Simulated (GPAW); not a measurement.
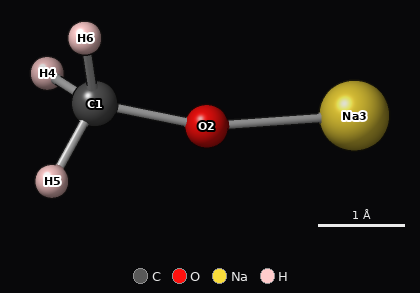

**Figure 1.** The structure (ball-and-stick view, seen at a tilt; atoms are numbered from 1 in the order of the input). Sticks mark near contacts. Bond lengths as drawn: C–H 1.10 Å, C–O 1.37 Å and Na–O 1.81 Å.

## Property calculation, with input and output: CH3NaO

The run: property calculation of CH3NaO, SMILES C[O][Na]. Method and program: PBE/dzp, RKS, scalar-relativistic datasets (GPAW 26.7.0).

The geometry comes from this level: GFN2-xTB.

Input (run.py):
```python
import numpy as np
from ase.io.zmatrix import parse_zmatrix
from ase.units import Debye
from gpaw import GPAW

# Geometry
zmat = """
C
O 1 r2
Na 2 r3 1 a3
H 1 r4 2 a4 3 d4
H 1 r5 4 a5 2 d5
H 1 r6 5 a6 4 d6
"""
values = dict(r2=1.370698, r3=1.814025, a3=164.15069, r4=1.103035, a4=112.3727, d4=56.95024, r5=1.102174, a5=107.29697, d5=-121.04644, r6=1.103456, a6=107.342, d6=114.94016)
atoms = parse_zmatrix(zmat, defs=values)
atoms.center(vacuum=5.5)

# GPAW settings
calc = GPAW(mode='lcao', basis='dzp', h=0.18, xc='PBE', maxiter=150, txt='-')
atoms.calc = calc

energy = atoms.get_potential_energy()
print(f'Energy                  {energy:.5f} eV')
forces = atoms.get_forces()
print('Forces (eV/Ang)')
for symbol, f in zip(atoms.symbols, forces):
    print(f'{symbol:2} {f[0]:9.4f} {f[1]:9.4f} {f[2]:9.4f}')
dipole = atoms.get_dipole_moment() / Debye
print(f'Dipole: {np.linalg.norm(dipole):.3f} D')
homo, lumo = calc.get_homo_lumo()
print(f'HOMO                    {homo:.3f} eV')
print(f'LUMO                    {lumo:.3f} eV')
print(f'Gap = {lumo - homo:.3f} eV')
```

Hardware: 1 thread of Arm Neoverse N1, 24 GiB of memory available, shared host.

Launched with:
```bash
python run.py
```

Log:
```
__  _  _
 | _ |_)|_||  |
 |__||  | ||/\| - 26.7.0

units:  Angstrom and eV
cores:  1
OpenMP: False

Versions:
  Python: 3.12.14
  ASE:    3.29.0
  Numpy:  2.5.5
  Scipy:  1.18.1
  Libxc:  7.0.0

        _gpaw.cpython-312-aarch64-linux-gnu.so

Input parameters:
  mode=LCAO(),
  basis={'default': 'dzp'},
  h=0.18,
  maxiter=150,
  xc=XC(name='PBE')
         .-----------------------------------.
        /|                                   |
       / |                                   |
      /  |                                   |
     /   |                                   |
    /    |                                   |
   /     |                                   |
  /      |                                   |
 *       |                                   |
 |       |                                   |
 |       |         H                         |
 |       |                                   |
 |       |          C  O    Na               |
 |       |        HH                         |
 |       |                                   |
 |       |                                   |
 |       .-----------------------------------.
 |      /                                   /
 |     /                                   /
 |    /                                   /
 |   /                                   /
 |  /                                   /
 | /                                   /
 |/                                   /
 *-----------------------------------*

Atoms  # Å, Bohr magnetons
|   | symbol |        x |        y |        z |    initial magnetic moments |
|---|--------|----------|----------|----------|-----------------------------|
| 0 |      C | 5.919848 | 6.533630 | 6.354967 | ( 0.0000,  0.0000,  0.0000) |
| 1 |      O | 7.290546 | 6.533630 | 6.354967 | ( 0.0000,  0.0000,  0.0000) |
| 2 |     Na | 9.035608 | 7.029055 | 6.354967 | ( 0.0000,  0.0000,  0.0000) |
| 3 |      H | 5.500000 | 7.089908 | 5.500000 | ( 0.0000,  0.0000,  0.0000) |
| 4 |      H | 5.542713 | 5.500000 | 6.290428 | ( 0.0000,  0.0000,  0.0000) |
| 5 |      H | 5.500114 | 6.980205 | 7.272577 | ( 0.0000,  0.0000,  0.0000) |

Unit cell  # Å
| periodic |         x |         y |         z |   lengths |    angles |
|----------|-----------|-----------|-----------|-----------|-----------|
|       no | 14.535608 |  0.000000 |  0.000000 | 14.535608 | 90.000000 |
|       no |  0.000000 | 12.589908 |  0.000000 | 12.589908 | 90.000000 |
|       no |  0.000000 |  0.000000 | 12.772577 | 12.772577 | 90.000000 |

Number of symmetries: 1
Symmetry operations  # r_c * U_cc + t_c -> r_c
|   | kind |            matrix            |
|---|------|------------------------------|
| 0 |  E   |  1, 0, 0,  0, 1, 0,  0, 0, 1 |

BZ-sampling:
  Number of BZ points: 1
  Number of IBZ points: 1

  Monkhorst-Pack size: [1, 1, 1]
  Monkhorst-Pack shift: [0, 0, 0]

K-points  # in reciprocal-cell coordinates
|   |                                coordinates |     weight |
|---|--------------------------------------------|------------|
| 0 | (  0.00000000,   0.00000000,   0.00000000) | 1.00000000 |

basis functions: 58
Spin-components: 1 (collinear spins)
Bands:           16
Projectors:      24
Spin-degeneracy: 2
Datatype:        <class 'float'>

  Storage: CPU
  Wave functions: 7_424 bytes (7_424 per core)

Parallelization:
  kpt:    1
  domain: 1
  band:   1

Density:
  Valence electrons: 20.0
  Components: 1
  Grid points: [80 68 72]
  Charge: 0.0  # |e|

Potential:
  Grid points: [80 68 72]

species:
  C:
    name:    Carbon
    Z:       6.0
    valence: 4
    core:    2
    charge:  0.0  # [|e|]
    file:    C.PBE.gz
    compensation charges:
      type: gauss
      rc: 0.20  # [Å]
      lmax: 2
    cutoffs:
      filter: 1.14  # [Å]
      core: 1.14  # [Å]
    projectors
    | kind |    occ | energy [eV] | rcut [Å] |
    |------|--------|-------------|----------|
    |   2s |  2.000 |     -13.751 |    0.635 |
    |   2p |  2.000 |      -5.284 |    0.635 |
    |    s |        |      13.461 |    0.635 |
    |    p |        |      21.927 |    0.635 |
    |    d |        |       0.000 |    0.635 |

    LCAO basis set for C:
      Name: dzp
      File: C.dzp.basis.gz
      Number of radial functions: 5
      Number of spherical harmonics: 13
        l=0, rc=5.5469 Bohr: 2s-sz confined orbital
        l=1, rc=6.6719 Bohr: 2p-sz confined orbital
        l=0, rc=3.0312 Bohr: 2s-dz split-valence wave
        l=1, rc=3.7500 Bohr: 2p-dz split-valence wave
        l=2, rc=6.6719 Bohr: d-type Gaussian polarization
      Number of RI-basis functions 0

  O:
    name:    Oxygen
    Z:       8.0
    valence: 6
    core:    2
    charge:  0.0  # [|e|]
    file:    O.PBE.gz
    compensation charges:
      type: gauss
      rc: 0.21  # [Å]
      lmax: 2
    cutoffs:
      filter: 1.17  # [Å]
      core: 0.83  # [Å]
    projectors
    | kind |    occ | energy [eV] | rcut [Å] |
    |------|--------|-------------|----------|
    |   2s |  2.000 |     -23.961 |    0.688 |
    |   2p |  4.000 |      -9.029 |    0.598 |
    |    s |        |       3.251 |    0.688 |
    |    p |        |      18.182 |    0.598 |
    |    d |        |       0.000 |    0.619 |

    LCAO basis set for O:
      Name: dzp
      File: O.dzp.basis.gz
      Number of radial functions: 5
      Number of spherical harmonics: 13
        l=0, rc=4.3438 Bohr: 2s-sz confined orbital
        l=1, rc=5.3906 Bohr: 2p-sz confined orbital
        l=0, rc=2.2969 Bohr: 2s-dz split-valence wave
        l=1, rc=2.8906 Bohr: 2p-dz split-valence wave
        l=2, rc=5.3906 Bohr: d-type Gaussian polarization
      Number of RI-basis functions 0

  Na:
    name:    Sodium
    Z:       11.0
    valence: 7
    core:    4
    charge:  0.0  # [|e|]
    file:    Na.PBE.gz
    compensation charges:
      type: gauss
      rc: 0.37  # [Å]
      lmax: 2
    cutoffs:
      filter: 2.17  # [Å]
      core: 2.59  # [Å]
    projectors
    | kind |    occ | energy [eV] | rcut [Å] |
    |------|--------|-------------|----------|
    |   3s |  1.000 |      -2.744 |    1.201 |
    |   2p |  6.000 |     -28.672 |    1.217 |
    |   3p |  0.000 |      -0.743 |    1.217 |
    |    s |        |      24.468 |    1.201 |
    |    d |        |       0.000 |    1.238 |

    LCAO basis set for Na:
      Name: dzp
      File: Na.dzp.basis.gz
      Number of radial functions: 7
      Number of spherical harmonics: 17
        l=0, rc=11.4062 Bohr: 3s-sz confined orbital
        l=1, rc=3.6719 Bohr: 2p-sz confined orbital
        l=1, rc=15.9375 Bohr: 3p-sz confined orbital
        l=0, rc=6.9531 Bohr: 3s-dz split-valence wave
        l=1, rc=2.4219 Bohr: 2p-dz split-valence wave
        l=1, rc=10.0469 Bohr: 3p-dz split-valence wave
        l=1, rc=11.4062 Bohr: p-type Gaussian polarization
      Number of RI-basis functions 0

  H:
    name:    Hydrogen
    Z:       1.0
    valence: 1
    core:    0
    charge:  0.0  # [|e|]
    file:    H.PBE.gz
    compensation charges:
      type: gauss
      rc: 0.15  # [Å]
      lmax: 2
    cutoffs:
      filter: 0.85  # [Å]
      core: 0.53  # [Å]
    projectors
    | kind |    occ | energy [eV] | rcut [Å] |
    |------|--------|-------------|----------|
    |   1s |  1.000 |      -6.494 |    0.476 |
    |    s |        |      20.717 |    0.476 |
    |    p |        |       0.000 |    0.476 |

    LCAO basis set for H:
      Name: dzp
      File: H.dzp.basis.gz
      Number of radial functions: 3
      Number of spherical harmonics: 5
        l=0, rc=6.4219 Bohr: 1s-sz confined orbital
        l=0, rc=3.6094 Bohr: 1s-dz split-valence wave
        l=1, rc=6.4219 Bohr: p-type Gaussian polarization
      Number of RI-basis functions 0

Reference energy: -7524.561401  # eV

eigensolver:
  <gpaw.new.lcao.eigensolver.LCAOEigensolver object at 0xf14327378cb0>
density mixing:
  MSR1-Mixer
  Pratt-step length: 0.05
  Maximum mixing coefficient: 0.75
  Old densities: 10
  SVD Regularization: 0.005
  Good broyden scale: 1.0
  Trust region scale: 1.0
  Backstep threshold: 4.0
  History deletion threshold: 6.0
  Fourier metric: weight=20.0, sigma=0.015

occupation numbers:
  # Zero width

FastPoissonSolver using
    Stencil: 6*3+1=19 point O(h^6) finite-difference Laplacian
    FFT axes: []
    FST axes: [np.int64(1), np.int64(2), np.int64(0)]

xc functional:
  name: PBE with 2 nearest neighbor stencil
interpolation: tri-quintic # 5. degree polynomial

         .-----------------------------------.
        /|                                   |
       / |                                   |
      /  |                                   |
     /   |                                   |
    /    |                                   |
   /     |                                   |
  /      |                                   |
 *       |                                   |
 |       |                                   |
 |       |         H                         |
 |       |                                   |
 |       |          C  O    Na               |
 |       |        HH                         |
 |       |                                   |
 |       |                                   |
 |       .-----------------------------------.
 |      /                                   /
 |     /                                   /
 |    /                                   /
 |   /                                   /
 |  /                                   /
 | /                                   /
 |/                                   /
 *-----------------------------------*

Atoms  # Å, Bohr magnetons
|   | symbol |        x |        y |        z |    initial magnetic moments |
|---|--------|----------|----------|----------|-----------------------------|
| 0 |      C | 5.919848 | 6.533630 | 6.354967 | ( 0.0000,  0.0000,  0.0000) |
| 1 |      O | 7.290546 | 6.533630 | 6.354967 | ( 0.0000,  0.0000,  0.0000) |
| 2 |     Na | 9.035608 | 7.029055 | 6.354967 | ( 0.0000,  0.0000,  0.0000) |
| 3 |      H | 5.500000 | 7.089908 | 5.500000 | ( 0.0000,  0.0000,  0.0000) |
| 4 |      H | 5.542713 | 5.500000 | 6.290428 | ( 0.0000,  0.0000,  0.0000) |
| 5 |      H | 5.500114 | 6.980205 | 7.272577 | ( 0.0000,  0.0000,  0.0000) |

Unit cell  # Å
| periodic |         x |         y |         z |   lengths |    angles |
|----------|-----------|-----------|-----------|-----------|-----------|
|       no | 14.535608 |  0.000000 |  0.000000 | 14.535608 | 90.000000 |
|       no |  0.000000 | 12.589908 |  0.000000 | 12.589908 | 90.000000 |
|       no |  0.000000 |  0.000000 | 12.772577 | 12.772577 | 90.000000 |

Number of symmetries: 1
Symmetry operations  # r_c * U_cc + t_c -> r_c
|   | kind |            matrix            |
|---|------|------------------------------|
| 0 |  E   |  1, 0, 0,  0, 1, 0,  0, 0, 1 |

BZ-sampling:
  Number of BZ points: 1
  Number of IBZ points: 1

  Monkhorst-Pack size: [1, 1, 1]
  Monkhorst-Pack shift: [0, 0, 0]

K-points  # in reciprocal-cell coordinates
|   |                                coordinates |     weight |
|---|--------------------------------------------|------------|
| 0 | (  0.00000000,   0.00000000,   0.00000000) | 1.00000000 |

basis functions: 58
Spin-components: 1 (collinear spins)
Bands:           16
Projectors:      24
Spin-degeneracy: 2
Datatype:        <class 'float'>

  Storage: CPU
  Wave functions: 7_424 bytes (7_424 per core)

Parallelization:
  kpt:    1
  domain: 1
  band:   1

Density:
  Valence electrons: 20.0
  Components: 1
  Grid points: [80 68 72]
  Charge: 0.0  # |e|

Potential:
  Grid points: [80 68 72]

species:
  C:
    name:    Carbon
    Z:       6.0
    valence: 4
    core:    2
    charge:  0.0  # [|e|]
    file:    C.PBE.gz
    compensation charges:
      type: gauss
      rc: 0.20  # [Å]
      lmax: 2
    cutoffs:
      filter: 1.14  # [Å]
      core: 1.14  # [Å]
    projectors
    | kind |    occ | energy [eV] | rcut [Å] |
    |------|--------|-------------|----------|
    |   2s |  2.000 |     -13.751 |    0.635 |
    |   2p |  2.000 |      -5.284 |    0.635 |
    |    s |        |      13.461 |    0.635 |
    |    p |        |      21.927 |    0.635 |
    |    d |        |       0.000 |    0.635 |

    LCAO basis set for C:
      Name: dzp
      File: C.dzp.basis.gz
      Number of radial functions: 5
      Number of spherical harmonics: 13
        l=0, rc=5.5469 Bohr: 2s-sz confined orbital
        l=1, rc=6.6719 Bohr: 2p-sz confined orbital
        l=0, rc=3.0312 Bohr: 2s-dz split-valence wave
        l=1, rc=3.7500 Bohr: 2p-dz split-valence wave
        l=2, rc=6.6719 Bohr: d-type Gaussian polarization
      Number of RI-basis functions 0

  O:
    name:    Oxygen
    Z:       8.0
    valence: 6
    core:    2
    charge:  0.0  # [|e|]
    file:    O.PBE.gz
    compensation charges:
      type: gauss
      rc: 0.21  # [Å]
      lmax: 2
    cutoffs:
      filter: 1.17  # [Å]
      core: 0.83  # [Å]
    projectors
    | kind |    occ | energy [eV] | rcut [Å] |
    |------|--------|-------------|----------|
    |   2s |  2.000 |     -23.961 |    0.688 |
    |   2p |  4.000 |      -9.029 |    0.598 |
    |    s |        |       3.251 |    0.688 |
    |    p |        |      18.182 |    0.598 |
    |    d |        |       0.000 |    0.619 |

    LCAO basis set for O:
      Name: dzp
      File: O.dzp.basis.gz
      Number of radial functions: 5
      Number of spherical harmonics: 13
        l=0, rc=4.3438 Bohr: 2s-sz confined orbital
        l=1, rc=5.3906 Bohr: 2p-sz confined orbital
        l=0, rc=2.2969 Bohr: 2s-dz split-valence wave
        l=1, rc=2.8906 Bohr: 2p-dz split-valence wave
        l=2, rc=5.3906 Bohr: d-type Gaussian polarization
      Number of RI-basis functions 0

  Na:
    name:    Sodium
    Z:       11.0
    valence: 7
    core:    4
    charge:  0.0  # [|e|]
    file:    Na.PBE.gz
    compensation charges:
      type: gauss
      rc: 0.37  # [Å]
      lmax: 2
    cutoffs:
      filter: 2.17  # [Å]
      core: 2.59  # [Å]
    projectors
    | kind |    occ | energy [eV] | rcut [Å] |
    |------|--------|-------------|----------|
    |   3s |  1.000 |      -2.744 |    1.201 |
    |   2p |  6.000 |     -28.672 |    1.217 |
    |   3p |  0.000 |      -0.743 |    1.217 |
    |    s |        |      24.468 |    1.201 |
    |    d |        |       0.000 |    1.238 |

    LCAO basis set for Na:
      Name: dzp
      File: Na.dzp.basis.gz
      Number of radial functions: 7
      Number of spherical harmonics: 17
        l=0, rc=11.4062 Bohr: 3s-sz confined orbital
        l=1, rc=3.6719 Bohr: 2p-sz confined orbital
        l=1, rc=15.9375 Bohr: 3p-sz confined orbital
        l=0, rc=6.9531 Bohr: 3s-dz split-valence wave
        l=1, rc=2.4219 Bohr: 2p-dz split-valence wave
        l=1, rc=10.0469 Bohr: 3p-dz split-valence wave
        l=1, rc=11.4062 Bohr: p-type Gaussian polarization
      Number of RI-basis functions 0

  H:
    name:    Hydrogen
    Z:       1.0
    valence: 1
    core:    0
    charge:  0.0  # [|e|]
    file:    H.PBE.gz
    compensation charges:
      type: gauss
      rc: 0.15  # [Å]
      lmax: 2
    cutoffs:
      filter: 0.85  # [Å]
      core: 0.53  # [Å]
    projectors
    | kind |    occ | energy [eV] | rcut [Å] |
    |------|--------|-------------|----------|
    |   1s |  1.000 |      -6.494 |    0.476 |
    |    s |        |      20.717 |    0.476 |
    |    p |        |       0.000 |    0.476 |

    LCAO basis set for H:
      Name: dzp
      File: H.dzp.basis.gz
      Number of radial functions: 3
      Number of spherical harmonics: 5
        l=0, rc=6.4219 Bohr: 1s-sz confined orbital
        l=0, rc=3.6094 Bohr: 1s-dz split-valence wave
        l=1, rc=6.4219 Bohr: p-type Gaussian polarization
      Number of RI-basis functions 0

Reference energy: -7524.561401  # eV

eigensolver:
  <gpaw.new.lcao.eigensolver.LCAOEigensolver object at 0xf143251c2e40>
density mixing:
  MSR1-Mixer
  Pratt-step length: 0.05
  Maximum mixing coefficient: 0.75
  Old densities: 10
  SVD Regularization: 0.005
  Good broyden scale: 1.0
  Trust region scale: 1.0
  Backstep threshold: 4.0
  History deletion threshold: 6.0
  Fourier metric: weight=20.0, sigma=0.015

occupation numbers:
  # Zero width

FastPoissonSolver using
    Stencil: 6*3+1=19 point O(h^6) finite-difference Laplacian
    FFT axes: []
    FST axes: [np.int64(1), np.int64(2), np.int64(0)]

xc functional:
  name: PBE with 2 nearest neighbor stencil
interpolation: tri-quintic # 5. degree polynomial

Initialization done in: 9.476 s

convergence criteria:
- Maximum [total energy] change in last 3 cyles: 0.0005 eV / valence electron
- Maximum integral of absolute [dens]ity change: 0.0001 electrons / valence electron
- Maximum integral of absolute [eigenst]ate change: 4e-08 eV^2 / valence electron
maximum number of iterations: 150

SCF iterations
|iter     |     time |      energy | eigst |  dens |
|---------|----------|-------------|-------|-------|
|iter:   1| 00:00:10 |  -29.707216 |      c|       |
|iter:   2| 00:00:11 |  -28.953296 |      c| -0.78 |
|iter:   3| 00:00:12 |  -26.026233 |      c| -0.82 |
|iter:   4| 00:00:13 |  -25.930926 |      c| -1.33 |
|iter:   5| 00:00:15 |  -25.894800 |      c| -1.63 |
|iter:   6| 00:00:16 |  -25.889593 |      c| -2.16 |
|iter:   7| 00:00:17 |  -25.889739c|      c| -2.65 |
|iter:   8| 00:00:19 |  -25.889710c|      c| -3.22 |
|iter:   9| 00:00:20 |  -25.889710c|      c| -3.91 |
|iter:  10| 00:00:21 |  -25.889710c|      c| -4.35c|

Converged in 10 steps
SCF loop duration: 12.037 s (1.204 s/step)
Energy contributions relative to reference atoms: (reference = -7524.561401)

Energy contributions:
  Kinetic:          33.027065
  Coulomb:         -30.626166
  Zero:              0.256524
  External:          0.000000
  Xc:              -28.547133
  Entropy:           0.000000
  Spinorbit:         0.000000
  ----------------------------
  Free energy:     -25.889710
  Extrapolated:    -25.889710

dipole moment: (1.267882, 0.315741, -0.000579)  # |e|*Ang

Fermi level: -2.509
Eigenvalues  # (at kpt = [0.000, 0.000, 0.000])
| band index |      eig [eV] | occ [0-2] |
|------------|---------------|-----------|
|          0 |       -27.902 |     2.000 |
|        ... |               |           |
|          2 |       -27.846 |     2.000 |
|          3 |       -21.365 |     2.000 |
|          4 |       -13.937 |     2.000 |
|          5 |        -8.555 |     2.000 |
|          6 |        -8.544 |     2.000 |
|          7 |        -7.669 |     2.000 |
|          8 |        -3.283 |     2.000 |
|          9 |        -3.267 |     2.000 |
|         10 |        -1.752 |     0.000 |
|         11 |         0.195 |     0.000 |
|         12 |         0.204 |     0.000 |
|         13 |         0.888 |     0.000 |
|         14 |         3.077 |     0.000 |
|         15 |         3.079 |     0.000 |

Gap: 1.515 eV
Transition (v -> c):
  (s=0, k=0, n=9, [0.00, 0.00, 0.00]) -> (s=0, k=0, n=10, [0.00, 0.00, 0.00])
No difference between direct/indirect transitions
vacuum-level: 0.000  # V
Energy                  -25.88971 eV

Forces  # eV/Ang
|        x |        y |        z |
|----------|----------|----------|
|  0.45104 | -0.19373 | -0.00737 |  # C    0
| -1.06068 | -0.41506 |  0.00238 |  # O    1
|  2.34902 |  0.59356 |  0.00116 |  # Na   2
| -0.54279 |  0.40528 | -0.61787 |  # H    3
| -0.66944 | -0.71507 | -0.04276 |  # H    4
| -0.53667 |  0.30666 |  0.65347 |  # H    5

Force computation time: 0.542  # s
Forces (eV/Ang)
C     0.4510   -0.1937   -0.0074
O    -1.0607   -0.4151    0.0024
Na    2.3490    0.5936    0.0012
H    -0.5428    0.4053   -0.6179
H    -0.6694   -0.7151   -0.0428
H    -0.5367    0.3067    0.6535
Dipole: 6.276 D
HOMO                    -3.267 eV
LUMO                    -1.752 eV
Gap = 1.515 eV
```

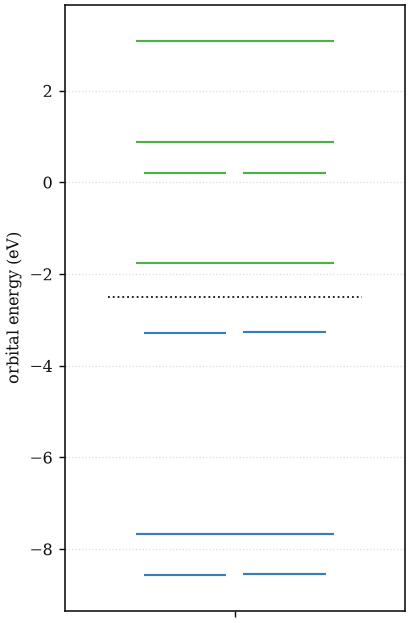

**Figure 2.** Orbital energies near the frontier; the dotted line parts filled from empty levels, and levels within 0.02 eV of each other stand side by side. Highest filled −3.27 eV, lowest empty −1.75 eV, 1.52 eV apart.

Results in brief:

| quantity | value |
| --- | --- |
| outcome | converged |
| energy relative to the program's reference atoms | −25.8897 eV |
| basis functions | 58 |
| largest force | 2.423 eV/Å |
| HOMO | −3.27 eV |
| LUMO | −1.75 eV |
| dipole moment | 6.28 D |
| wall time | 23 s |
| peak memory | 0.92 GiB |
